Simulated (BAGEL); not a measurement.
**One shape, several levels: MgCl (SMILES [Mg][Cl])**

We compute a comparison of 3 runs (UHF/STO-3G, UHF/3-21G, UHF/def2-SVP) of MgCl. 

Program for the calculation: BAGEL 1.2.2.

7 further runs of the same task are left out: 5 that didn't finish, 2 set aside as unsound or not needed.

## (1) The molecule

The species is MgCl (2 atoms), meant as a doublet with charge 0. SMILES: `[Mg][Cl]`. Geometry: relaxed at PBE0-D4/def2-TZVP.

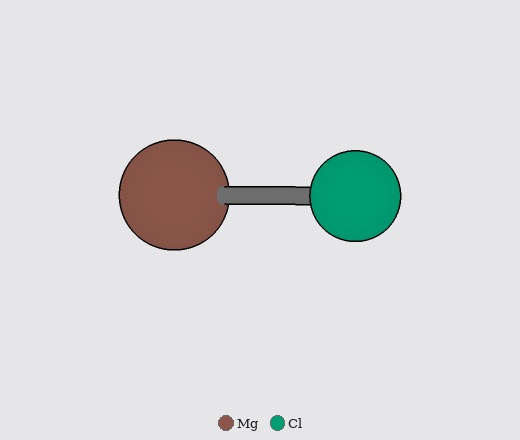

Viewed from a chosen angle; magnesium brown, chlorine teal.

## (2) The energy at UHF/STO-3G (density fitting with qzvpp-jkfit) (run 1)

Input file input.json:

```json
{ "bagel" : [

{
  "title" : "molecule",
  "basis" : "sto-3g",
  "df_basis" : "qzvpp-jkfit",
  "angstrom" : "true",
  "geometry" : [
    { "atom" : "Mg", "xyz" : [    0.955300,   -0.365300,    0.475300 ] },
    { "atom" : "Cl", "xyz" : [   -0.925900,    0.305200,   -0.471200 ] }
  ]
},
{ "title" : "uhf", "charge" : 0, "nopen" : 1 },
{ "title" : "print", "file" : "orbitals.molden", "orbitals" : "true" }

]}
```

Started as:

```sh
$ BAGEL_NUM_THREADS=1 BAGEL input.json > input.out
```

Output:

```text
* using 1 threads per process

  ===============================================================
  ===============================================================

  *** Geometry ***

  { "atom" : "Mg", "xyz" : [      1.805255,     -0.690317,      0.898187 ] },
  { "atom" : "Cl", "xyz" : [     -1.749697,      0.576744,     -0.890439 ] },

  Number of auxiliary basis functions:      240

  Since a DF basis is specified, we compute 2- and 3-index integrals:
    o Being stored without compression. Storage requirement is 0.001 GB

  Number of basis functions:       18
  Number of electrons      :       29

    * METHOD: MOLECULE                             0.02

  *** Open-shell HF ***

  === Nuclear Repulsion ===
    48.8458973309

      * DIIS with orbital gradients will be used.

  === UHF iteration (sto-3g) ===
      0       -651.70632407          0.02364022           0.00
      1       -651.73790770          0.00513015           0.00
      2       -651.74123591          0.00171878           0.00
      3       -651.74190456          0.00050317           0.00
      4       -651.74196788          0.00004968           0.00
      5       -651.74196892          0.00002057           0.00
      6       -651.74196917          0.00000183           0.00
      7       -651.74196918          0.00000055           0.00
      8       -651.74196918          0.00000007           0.01
      9       -651.74196918          0.00000001           0.00
     10       -651.74196918          0.00000000           0.00
    * SCF iteration converged.

    * S^2 (UHF) is 0.7509

    * Permanent dipole moment:
           (   -2.165018,     0.771659,    -1.089299) a.u.

    * METHOD: UHF                                  0.06

    * METHOD: PRINT                                0.00

  ===============================================================
```

Wall time 0.36 s (1 thread of Intel Xeon 6975P-C (Granite Rapids), shared host).

## (3) The energy at UHF/3-21G (density fitting with qzvpp-jkfit) (run 2)

Input file hf.json:

```json
{ "bagel" : [

{
  "title" : "molecule",
  "basis" : "3-21g",
  "df_basis" : "qzvpp-jkfit",
  "geometry" : [
    { "atom" : "Mg", "xyz" : [  1.80525537, -0.69031695,  0.89818683 ] },
    { "atom" : "Cl", "xyz" : [ -1.74969742,  0.57674441, -0.89043895 ] }
  ]
},
{ "title" : "uhf", "charge" : 0, "nopen" : 1 },
{ "title" : "print", "file" : "orbitals.molden", "orbitals" : true }

]}
```

Started as:

```sh
$ BAGEL_NUM_THREADS=1 BAGEL hf.json > hf.out
```

Output:

```text
* using 1 threads per process

  ===============================================================
  ===============================================================

  *** Geometry ***

  { "atom" : "Mg", "xyz" : [      1.805255,     -0.690317,      0.898187 ] },
  { "atom" : "Cl", "xyz" : [     -1.749697,      0.576744,     -0.890439 ] },

  Number of auxiliary basis functions:      240

  Since a DF basis is specified, we compute 2- and 3-index integrals:
    o Being stored without compression. Storage requirement is 0.001 GB

  Number of basis functions:       26
  Number of electrons      :       29

    * METHOD: MOLECULE                             0.02

  *** Open-shell HF ***

  === Nuclear Repulsion ===
    48.8458973172

      * DIIS with orbital gradients will be used.

  === UHF iteration (3-21g) ===
      0       -655.79055200          0.02792103           0.00
      1       -655.83270162          0.01102533           0.00
      2       -655.83927617          0.00414662           0.00
      3       -655.84043912          0.00110526           0.00
      4       -655.84080436          0.00007084           0.00
      5       -655.84081105          0.00003514           0.00
      6       -655.84081254          0.00001963           0.00
      7       -655.84081308          0.00000399           0.00
      8       -655.84081308          0.00000135           0.00
      9       -655.84081308          0.00000017           0.00
     10       -655.84081308          0.00000006           0.00
     11       -655.84081308          0.00000001           0.00
    * SCF iteration converged.

    * S^2 (UHF) is 0.7513

    * Permanent dipole moment:
           (   -1.486597,     0.529855,    -0.747961) a.u.

    * METHOD: UHF                                  0.07

    * METHOD: PRINT                                0.00

  ===============================================================
```

Run time: 0.38 s. Hardware: 1 thread of Intel Xeon 6975P-C (Granite Rapids), shared host.

## (4) The energy at UHF/def2-SVP (density fitting with qzvpp-jkfit) (run 3)

Input file input.json:

```json
{ "bagel" : [

{
  "title" : "molecule",
  "basis" : "svp",
  "df_basis" : "qzvpp-jkfit",
  "angstrom" : true,
  "geometry" : [
    { "atom" : "Mg", "xyz" : [    0.955300,   -0.365300,    0.475300 ] },
    { "atom" : "Cl", "xyz" : [   -0.925900,    0.305200,   -0.471200 ] }
  ]
},
{
  "title" : "uhf",
  "nopen" : 1
},
{
  "title" : "print",
  "file" : "orbitals.molden",
  "orbitals" : true
}

]}
```

Started as:

```sh
$ BAGEL_NUM_THREADS=1 BAGEL input.json > input.out
```

Output:

```text
* using 1 threads per process

  ===============================================================
  ===============================================================

  *** Geometry ***

  { "atom" : "Mg", "xyz" : [      1.805255,     -0.690317,      0.898187 ] },
  { "atom" : "Cl", "xyz" : [     -1.749697,      0.576744,     -0.890439 ] },

  Number of auxiliary basis functions:      240

  Since a DF basis is specified, we compute 2- and 3-index integrals:
    o Being stored without compression. Storage requirement is 0.002 GB

  Number of basis functions:       36
  Number of electrons      :       29

    * METHOD: MOLECULE                             0.03

  *** Open-shell HF ***

  === Nuclear Repulsion ===
    48.8458973309

      * DIIS with orbital gradients will be used.

  === UHF iteration (svp) ===
      0       -658.90965856          0.02436765           0.01
      1       -658.95268064          0.00874608           0.01
      2       -658.95942191          0.00365711           0.01
      3       -658.96063802          0.00111763           0.01
      4       -658.96115489          0.00011116           0.01
      5       -658.96116648          0.00003101           0.01
      6       -658.96116803          0.00001254           0.01
      7       -658.96116839          0.00000684           0.01
      8       -658.96116851          0.00000225           0.01
      9       -658.96116852          0.00000090           0.01
     10       -658.96116852          0.00000033           0.01
     11       -658.96116852          0.00000010           0.01
     12       -658.96116852          0.00000003           0.01
     13       -658.96116852          0.00000001           0.01
     14       -658.96116852          0.00000000           0.01
    * SCF iteration converged.

    * S^2 (UHF) is 0.7509

    * Permanent dipole moment:
           (   -1.110497,     0.395805,    -0.558731) a.u.

    * METHOD: UHF                                  0.14

    * METHOD: PRINT                                0.00

  ===============================================================
```

Wall time 0.42 s (1 thread of Intel Xeon 6975P-C (Granite Rapids), shared host).

## (5) The series

```csv
run,level,energy (Eh),dipole moment (D),⟨S²⟩,wall time
1,UHF/STO-3G (density fitting with qzvpp-jkfit),-651.741969,6.46,0.751,0.36 s
2,UHF/3-21G (density fitting with qzvpp-jkfit),-655.840813,4.44,0.751,0.38 s
3,UHF/def2-SVP (density fitting with qzvpp-jkfit),-658.961169,3.32,0.751,0.42 s
```

## (6) What came out

| quantity | value |
| --- | --- |
| run 3: total energy | -658.96117 Eh |
| run 3: dipole moment | 3.32 D |
| run 3: ⟨S²⟩ | 0.751 |

**Reading.** The dipole moment (its size) runs from 3.32 D (UHF/def2-SVP) to 6.46 D (UHF/STO-3G). In run 1 the basis is minimal, so the values are rough. All runs together took 1.2 s, the longest 0.42 s.
